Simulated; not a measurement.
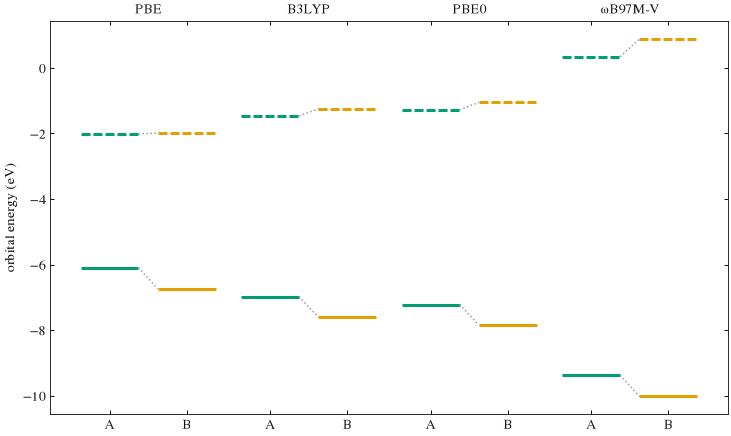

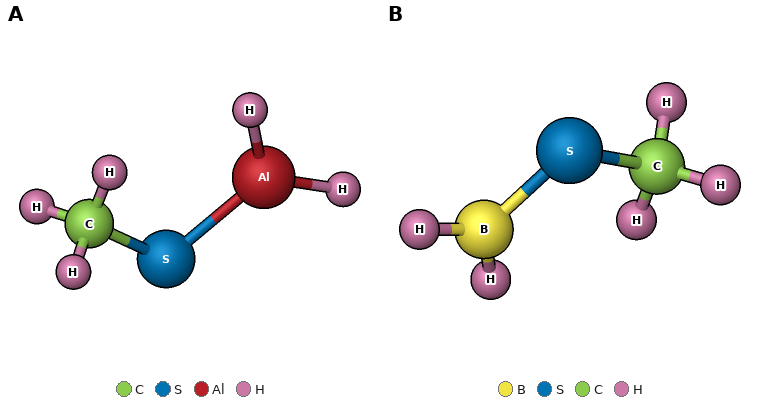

One change: A, CH₅AlS (SMILES C[S][AlH2]), becomes B, CH₅BS (SMILES BSC). AlH₂ on S is replaced by BH₂. HOMO (solid) and LUMO (dashed) computed in def2-TZVPP at PBE0-D4/def2-TZVP geometries, both minima by their frequencies, gas phase. Empty levels above zero depend strongly on the basis.

What does the change do to HOMO and LUMO?

PBE: the HOMO falls by 0.65 eV, the LUMO rises by 0.03 eV, and the separation goes from 4.08 to 4.75 eV. B3LYP: the HOMO falls by 0.63 eV, the LUMO rises by 0.22 eV, and the separation goes from 5.51 to 6.36 eV. PBE0: the HOMO falls by 0.63 eV, the LUMO rises by 0.23 eV, and the separation goes from 5.94 to 6.80 eV. ωB97M-V: the HOMO falls by 0.64 eV, the LUMO rises by 0.54 eV, and the separation goes from 9.72 to 10.90 eV.

Do the functionals agree on the effect?

They agree on the direction for both levels; the HOMO shift lies between −0.65 and −0.63 eV and the LUMO shift between 0.03 and 0.54 eV, while the separations themselves differ by up to 6.1 eV between functionals.
